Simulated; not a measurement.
# What KCaF3 (model cell, started as cubic perovskite with Ca in the octahedra) distorts into, part 3 of 3

Aim: this structure of KCaF3 (model cell, started as cubic perovskite with Ca in the octahedra) is to be tested for unstable modes, and one is followed downhill.

DFT LDA, scalar-relativistic, plane waves, PAW.

So far. Step 5 (Energy along the mode, all amplitudes (two of the runs …): The lowest of the steps tried is the last one, at 0.6 Å, 23.5 meV/atom below the parent; the bottom of the well need not coincide with a step. Step 7 (The new phase in its own primitive cell): The largest force component left is 0.050 meV/Å and the pressure is -0.003 GPa, within the tolerances set. The cell now holds 15.45 Å³/atom. The relaxed cell has a = 5.946, c = 4.370 Å (conventional setting).

The structure was built from a prototype and need not be the compound's stable phase.

### 8. Modes of the new phase, k-mesh 4×4×4

A relaxed structure may still be a saddle point, so its zone-centre modes are computed. The response to a homogeneous field gives the Born charges and the dielectric tensor.

Contents of input.yaml:

```yaml
crystal:
  lattice:
    - [5.9455755579, 0.0, 0.0]
    - [0.0, 5.9455755579, 0.0]
    - [0.0, 0.0, 4.370494832]
  atoms:
    - { symbol: K, position: [0.0, 0.5, 0.0] }
    - { symbol: K, position: [0.5, 0.0, 0.0] }
    - { symbol: Ca, position: [0.0, 0.0, 0.5] }
    - { symbol: Ca, position: [0.5, 0.5, 0.5] }
    - { symbol: F, position: [0.8219938292, 0.3219938292, 0.5] }
    - { symbol: F, position: [0.1780061708, 0.6780061708, 0.5] }
    - { symbol: F, position: [0.6780061708, 0.8219938292, 0.5] }
    - { symbol: F, position: [0.3219938292, 0.1780061708, 0.5] }
    - { symbol: F, position: [0.0, 0.0, 0.0] }
    - { symbol: F, position: [0.5, 0.5, 0.0] }
kpoints:
  mp_grid: { grid: [4, 4, 4] }
hamiltonian:
  xc: lda
scf:
  occupations: { method: fixed }
output:
  eigenvalues: true
phonons:
  method: dfpt
  dielectric: true
  rigid_motions: translations
```

On the command line:

```console
dft run input.yaml --threads 4 --pin off --max-ram 14336MiB --backend cpu --events-out ev --progress --plain --runs-dir out
```

Numbers of over 12 decimals in the logs are rounded to 6 here.

What it wrote:

```text
[...]
Crystal: 10 atoms, lattice volume = 154.496 Å³
Basis set: ecut = 420 eV, 3031 PW (Γ), exchange–correlation on 80×80×60 points (8 copies of the dense FFT grid, shifted against one another)
Bands: 50, of which v1, the nominal top of the filled ones, is band 40 counted from 1 (39 counted from 0)
Symmetry: 16 space group operations
k-points: 36 of 64 (irreducible under 1 space group operation, time reversal used)
[...]
SCF iter   1: F=—  HF=-11318.683539 eV  |F-HF|=—  |Δ(HF+E_count)|=         —  Δρ=1.81e-2  dr2=3.67e-1  ethr=1.77e-3  ⟨swp⟩=5.7  Hψ=6826  notcnv=0  defer=236
[...]
SCF iter   9: F=-11318.578578 eV  HF=-11318.578578 eV  |F-HF|=1.46e-11  |Δ(HF+E_count)|=  1.84e-10  Δρ=1.93e-7  dr2=5.04e-11  ethr=1.00e-12  ⟨swp⟩=14.3  Hψ=13136  notcnv=0
SCF 1 converged in 9 iterations: F = -11318.578578 eV  dr2 = 5.04e-11
[...]
DFPT response loops at Γ: preconditioner auto → none (the input reference at scf.mixing.eps_inf says where Resta's filter doesn't serve); β = 0.50; Broyden in place of MSR1
── the response to a field inside a basis, on 4×4×4 k-points: an SCF that follows is theirs, and a resumed run solves both again ──
Bands: 41, of which v1, the nominal top of the filled ones, is band 40 counted from 1 (39 counted from 0)
k-points: 6 of 64
[...]
Eigensolver: Dense (6 Hₖ)
SCF iter   1: F=—  HF=-11318.321350 eV  |F-HF|=—  |Δ(HF+E_count)|=         —  Δρ=7.29e-4  dr2=2.30e-4  ethr=1.00e-1
[...]
SCF iter   5: F=-11318.321317 eV  HF=-11318.321317 eV  |F-HF|=4.57e-9  |Δ(HF+E_count)|=   8.42e-8  Δρ=3.89e-6  dr2=1.83e-8  ethr=1.72e-10
SCF 1 converged in 5 iterations: F = -11318.321317 eV  dr2 = 1.83e-8
[...]
SCF converged after 9 iterations
Free energy (F): -11318.578578 eV
[...]
Internal energy: -11318.578578 eV  (E = F + TS)
E sigma→0 (E₀):  -11318.578578 eV
Fermi energy:    1.842513 eV
[...]
--- Band table (eV; the first three rows and the last of 36) ---
  k-point 0: bands = [... 36 lower, 1.4886, 1.6744, 1.8425, 1.8425, 8.4796, 10.5788, 10.5788, 10.8221, ... 6 higher]
  k-point 1: bands = [... 36 lower, 1.5520, 1.5520, 1.8196, 1.8196, 9.2145, 10.9921, 10.9921, 11.0597, ... 6 higher]
  k-point 2: bands = [... 36 lower, 1.7889, 1.7889, 1.7971, 1.7971, 10.2690, 11.4723, 11.5222, 11.6108, ... 6 higher]
  k-point 35: bands = [... 36 lower, 1.4977, 1.4977, 1.6925, 1.6925, 11.1271, 11.1271, 11.1635, 11.1635, ... 6 higher]
--- Phonons (Γ-DFPT): 8 representative perturbations + reference, on 36 of 64 k-points (Σ response iterations 28) ---
  k mesh reduced under 1 symmetry operation, with k and −k counted as one. Each operation leaves every solved perturbation unchanged. A smaller set is not considered because the run solves the response to a homogeneous field
  ASR residual: 1.113e-4 → 0.000e0 eV/Å²; symmetrization residual: 9.975e-6 eV/Å²
  ASR residual per site (eV/Å²): 8.24e-5 8.24e-5 1.11e-4 1.11e-4 1.08e-4 1.08e-4 1.08e-4 1.08e-4 5.09e-5 5.09e-5
  Γ frequencies (cm⁻¹): -27.38 -27.38 0.00 0.00 0.00 58.78 58.78 68.17 83.87 83.87 133.86 154.28 154.28 154.56 154.56 156.79 170.22 181.04 192.34 202.32 202.32 259.77 324.96 324.96 376.36 416.80 416.80 435.99 436.72 452.90
  ε∞ (high-frequency dielectric tensor):
        2.166380     0.000000     0.000000
        0.000000     2.166380     0.000000
        0.000000     0.000000     2.195754
  softest optical mode at Γ: -27.38 cm⁻¹; the repairs (sum rule, projections) moved no ω² at Γ by more than (2.44 cm⁻¹)²
  Born effective charges Z* (e; rows j = field, columns β = displacement):
    site 0:
         1.13012    0.06022    0.00000
         0.06022    1.13012    0.00000
         0.00000    0.00000    1.28128
    site 1:
         1.13012   -0.06022    0.00000
        -0.06022    1.13012    0.00000
         0.00000    0.00000    1.28128
    site 2:
         2.35129   -0.05481    0.00000
         0.05481    2.35129    0.00000
         0.00000    0.00000    2.33590
    site 3:
         2.35129    0.05481    0.00000
        -0.05481    2.35129    0.00000
         0.00000    0.00000    2.33590
    site 4:
        -1.27897    0.32467    0.00000
         0.32467   -1.27897    0.00000
         0.00000    0.00000   -0.97220
    site 5:
        -1.27897    0.32467    0.00000
         0.32467   -1.27897    0.00000
         0.00000    0.00000   -0.97220
    site 6:
        -1.27897   -0.32467    0.00000
        -0.32467   -1.27897    0.00000
         0.00000    0.00000   -0.97220
    site 7:
        -1.27897   -0.32467    0.00000
        -0.32467   -1.27897    0.00000
         0.00000    0.00000   -0.97220
    site 8:
        -0.92347    0.00561    0.00000
        -0.00561   -0.92347    0.00000
         0.00000    0.00000   -1.67278
    site 9:
        -0.92347   -0.00561    0.00000
         0.00561   -0.92347    0.00000
         0.00000    0.00000   -1.67278
  Z* charge neutrality: 1.010e-2 e pre-enforcement
  solved inside a basis spanned on kpoints, on 4×4×4 k-points, its susceptibility summed on 6×6×8: ε∞ is read to err by 5.6e-3, Z* by 1.2e-2 e (field_mesh: kpoints solves on kpoints); Z* is corrected for what the basis lacks
  optical modes at Γ without the LO–TO term, one row a degenerate level:
      ω (cm⁻¹)  modes    IR ((D/Å)²/amu)
        -27.38      2             1.9775
         58.78      2             4.1099
         68.17      1             0.0000
         83.87      2             1.8958
        133.86      1             0.0000
        154.28      2             0.0040
        154.56      2             0.0000
[...]
optical modes at Γ + LO–TO along q̂ = [1.0000, 0.0000, 0.0000]:
      ω (cm⁻¹)  modes    IR ((D/Å)²/amu)
[...]
optical modes at Γ + LO–TO along q̂ = [0.0000, 1.0000, 0.0000]:
      ω (cm⁻¹)  modes    IR ((D/Å)²/amu)
[...]
optical modes at Γ + LO–TO along q̂ = [0.0000, 0.0000, 1.0000]:
      ω (cm⁻¹)  modes    IR ((D/Å)²/amu)
[...]
170.22      1             0.0000
        172.02      1             0.1073
        181.04      1             0.0000
        202.32      2             6.0464
        254.51      1             2.9374
        259.77      1             0.0000
        324.96      2             1.2859
        376.36      1             0.0000
        416.80      2            21.4982
        435.99      1             0.0000
        452.90      1             0.0000
        530.29      1            16.5618
```

The job ended after 1.7 min (4 threads of Arm Neoverse V1, shared host; peak memory 1.4 GiB).

This step gave:

```yaml
sum_rule_residual_before_enforcement: 1.11e-4 eV/Å²
miss_of_the_charge_sum_rule: 0.01010 e
estimated_error_of_the_dielectric_tensor: 0.005552
estimated_error_of_the_born_charges: 0.01231 e
point_group: 4/mmm
highest_optical_mode_at_the_zone_centre_no_lo_to_term: 452.9 cm⁻¹
lowest_optical_zone_centre_mode: -27.38 cm⁻¹
mean_high_frequency_dielectric_constant: 2.176
largest_born_charge_third_of_the_trace: 2.346 e
top_of_the_zone_centre_spectrum_with_the_field: 530.3 cm⁻¹
```

Without the LO-TO term. Patterns of degenerate modes are one choice out of their space. Modes at Γ, with each element's share of the kinetic energy (negative means imaginary):

| mode | frequency (cm⁻¹) | symmetry | K % | Ca % | F % |
| --- | --- | --- | --- | --- | --- |
| 1 | -27.4 | Eu | 74 | 2 | 24 |
| 2 | -27.4 | Eu | 74 | 2 | 24 |
| 3 | 0.0 | acoustic | 29 | 29 | 42 |
| 4 | 0.0 | acoustic | 29 | 29 | 42 |
| 5 | 0.0 | acoustic | 29 | 29 | 42 |
| 6 | 58.8 | Eu | 32 | 2 | 66 |
| 7 | 58.8 | Eu | 32 | 2 | 66 |
| 8 | 68.2 | B1u | 50 | 0 | 50 |
| 9 | 83.9 | Eu | 9 | 6 | 85 |
| 10 | 83.9 | Eu | 9 | 6 | 85 |
| 11 | 133.9 | A1u | 0 | 72 | 28 |
| 12 | 154.3 | Eu | 36 | 23 | 41 |
| 13 | 154.3 | Eu | 36 | 23 | 41 |
| 14 | 154.6 | Eg | 0 | 0 | 100 |
| 15 | 154.6 | Eg | 0 | 0 | 100 |
| 16 | 156.8 | A2u | 70 | 6 | 24 |
| 17 | 170.2 | B1u | 50 | 0 | 50 |
| 18 | 181.0 | A1g | 0 | 0 | 100 |
| 19 | 192.3 | A2u | 2 | 37 | 62 |
| 20 | 202.3 | Eu | 16 | 20 | 64 |
| 21 | 202.3 | Eu | 16 | 20 | 64 |
| 22 | 259.8 | B2g | 0 | 0 | 100 |
| 23 | 325.0 | Eu | 4 | 89 | 7 |
| 24 | 325.0 | Eu | 4 | 89 | 7 |
| 25 | 376.4 | B1g | 0 | 0 | 100 |
| 26 | 416.8 | Eu | 0 | 29 | 71 |
| 27 | 416.8 | Eu | 0 | 29 | 71 |
| 28 | 436.0 | A1u | 0 | 28 | 72 |
| 29 | 436.7 | A2u | 0 | 28 | 72 |
| 30 | 452.9 | A2g | 0 | 0 | 100 |

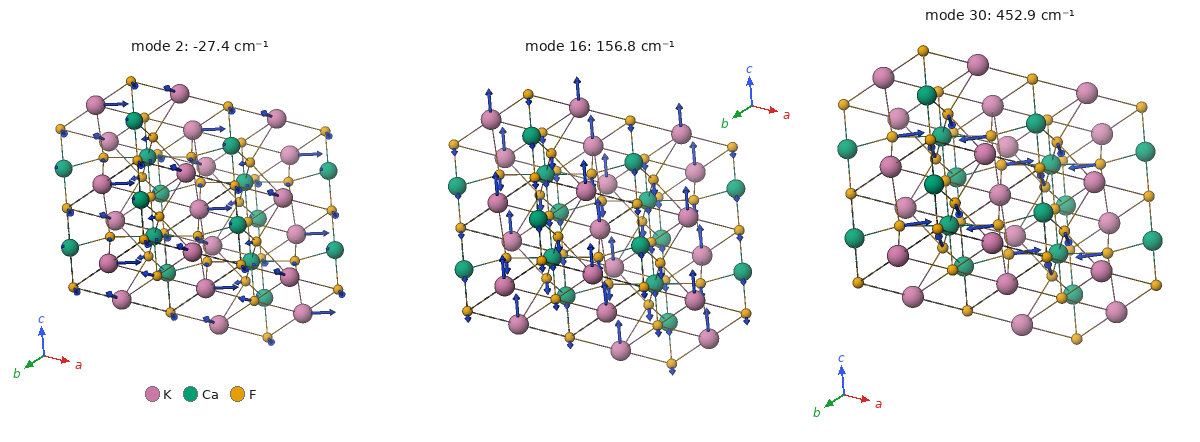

Displacement patterns of modes 2, 16 and 30 at Γ; arrows are exaggerated. 2×1×2 cells are drawn. Some periodic images of atoms are drawn too.

Optical modes at the zone centre, without and with the macroscopic field of the longitudinal modes; each column is sorted by frequency, so a row need not hold one and the same mode. Modes with and without the field, by row:

| rank among optical modes | no field (cm⁻¹) | q along (1, 0, 0) (cm⁻¹) | q along (0, 0, 1) (cm⁻¹) |
| --- | --- | --- | --- |
| 1 | -27.4 | -27.4 | -27.4 |
| 2 | -27.4 | 13.4 | -27.4 |
| 3 | 58.8 | 58.8 | 58.8 |
| 4 | 58.8 | 68.2 | 58.8 |
| 5 | 68.2 | 75.8 | 68.2 |
| 6 | 83.9 | 83.9 | 83.9 |
| 7 | 83.9 | 123.7 | 83.9 |
| 8 | 133.9 | 133.9 | 133.9 |
| 9 | 154.3 | 154.3 | 154.3 |
| 10 | 154.3 | 154.3 | 154.3 |
| 11 | 154.6 | 154.6 | 154.6 |
| 12 | 154.6 | 154.6 | 154.6 |
| 13 | 156.8 | 156.8 | 170.2 |
| 14 | 170.2 | 170.2 | 172 |
| 15 | 181 | 181 | 181 |
| 16 | 192.3 | 192.3 | 202.3 |
| 17 | 202.3 | 202.3 | 202.3 |
| 18 | 202.3 | 238.8 | 254.5 |
| 19 | 259.8 | 259.8 | 259.8 |
| 20 | 325 | 325 | 325 |
| 21 | 325 | 329.1 | 325 |
| 22 | 376.4 | 376.4 | 376.4 |
| 23 | 416.8 | 416.8 | 416.8 |
| 24 | 416.8 | 436 | 416.8 |
| 25 | 436 | 436.7 | 436 |
| 26 | 436.7 | 452.9 | 452.9 |
| 27 | 452.9 | 510.6 | 530.3 |

Born charge (rows field, columns displacement) (e), principal values of the symmetric part by kind of site:

| atom | atoms with these values | low | middle | high | mean |
| --- | --- | --- | --- | --- | --- |
| K1 | 2 | 1.07 | 1.19 | 1.28 | 1.18 |
| Ca3 | 2 | 2.34 | 2.35 | 2.35 | 2.35 |
| F5 | 4 | -1.60 | -0.97 | -0.95 | -1.18 |
| F9 | 2 | -1.67 | -0.92 | -0.92 | -1.17 |

In full for F9:

```
-0.92  0.01  0.00
-0.01 -0.92  0.00
 0.00  0.00 -1.67
```

High-frequency dielectric tensor:

```
2.17 0.00 0.00
0.00 2.17 0.00
0.00 0.00 2.20
```

Transverse modes; imaginary modes are left out. Infrared lines, with heights relative to the strongest:

| position (cm⁻¹) | relative intensity |
| --- | --- |
| 59 | 19 |
| 68 | 0.0 |
| 84 | 8.8 |
| 134 | 0.0 |
| 154 | 0.0 |
| 155 | 0.0 |
| 157 | 19 |
| 170 | 0.0 |
| 181 | 0.0 |
| 192 | 19 |
| 202 | 28 |
| 260 | 0.0 |
| 325 | 6.0 |
| 376 | 0.0 |
| 417 | 100 |
| 436 | 0.0 |
| 437 | 53 |
| 453 | 0.0 |

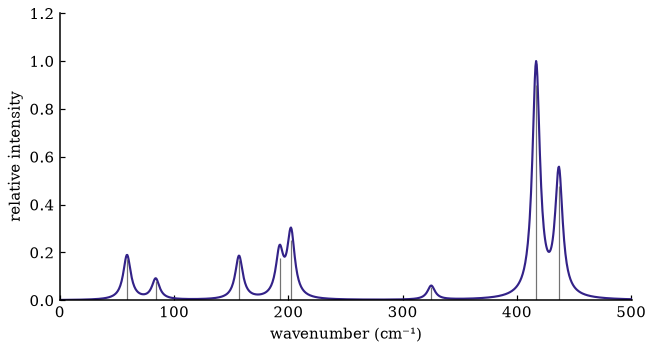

The infrared spectrum, broadened with Lorentzians of width 8 cm⁻¹; bars mark the lines.

Before it was imposed, the acoustic sum rule was missed by 1.1e-4 eV/Å² and the charge sum rule by 0.010 e. Small misses are needed for a sound result but don't prove that mesh and cutoff are converged. The lowest optical mode is imaginary, 27.4i cm⁻¹, so the energy falls along it.

### 9. The phases reached

The phases reached along the modes that were followed are set side by side.

Energies are those of the first relaxation, on the mesh of the frozen mode; space group, volume and gap are those of the last relaxation. Phases, by row:

| mode frozen in | space group | energy from parent (meV/atom) | volume (Å³/atom) | gap on mesh (eV) | lowest zone-centre optical mode (cm⁻¹) | largest shift (Å) |
| --- | --- | --- | --- | --- | --- | --- |
| parent | Pm-3m | 0 | 16.13 | 6.311 | – | – |
| q = (-0.5, -0.5, -0.5), 113i cm⁻¹ | I4/mcm | -33.46 | 15.44 | 6.67 | -64.6 | 0.608 |
| q = (-0.5, -0.5, -0.5), 113i cm⁻¹ | R-3c | -32.98 | 15.54 | 6.752 | -54.9 | 0.491 |
| q = (-0.5, -0.5, -0.5), 113i cm⁻¹ | Imma | -37.01 | 15.5 | 6.782 | -28.2 | 0.599 |
| q = (0.25, -0.5, -0.5), 112i cm⁻¹ | I4/mcm | -32.91 | 15.44 | 6.654 | – | 0.607 |
| q = (0, -0.5, -0.5), 111i cm⁻¹ | P4/mbm | -32.39 | 15.45 | 6.637 | -27.4 | 0.605 |

### 10. Summary of results

```
unstable mode of the parent                                                      : q = (0, -0.5, -0.5), 111i cm⁻¹
depth at the lowest point sampled                                                : 23.5 meV/atom
largest atomic shift at that point                                               : 0.6 Å
space group reached (within 0.01 Å)                                              : P4/mbm
energy gained over the parent (first relaxation, on the mesh of the frozen mode) : 32.4 meV/atom
volume per atom, phase reached                                                   : 15.4 Å³
gap on the k-mesh, phase reached                                                 : 6.64 eV
lowest optical zone-centre mode, phase reached                                   : -27.4 cm⁻¹
highest optical mode at the zone centre (no LO-TO term), phase reached           : 453 cm⁻¹
```

What this shows: Along this mode the structure falls into P4/mbm, 32.4 meV/atom below the parent. At the parent's cell the well is 23.46 meV/atom deep on the steps tried, with its lowest point at a shift of 0.6 Å. That is the last step tried, so the steps alone don't bracket the bottom of the well. Relaxing atoms and cell changes the gain by +8.93 meV/atom against the lowest step (energies at zero smearing). The new phase still has an imaginary mode at the zone centre of its cell, so it is a saddle point on the way to a lower structure. Of the 5 patterns followed to their end from this parent, this one ends 4.61 meV/atom above the lowest, Imma. Another end point lies within 1 meV/atom; how such a difference moves with mesh and cutoff was not tested. Each path keeps the symmetry of its pattern, so a lower phase may lie along a pattern not tried. The starting cell was built on a prototype and not taken from a measurement, so the phase need not exist.

[Logs are printed without paths, hosts, clocks, repeated set-up lines and the standing remarks that a program may print on its own settings, such as how far it seeks lower states.]

[Hosts, paths, dates, database ids (printed as entryN), source tags and the programs' standing remarks are cut or masked in the printed files.]
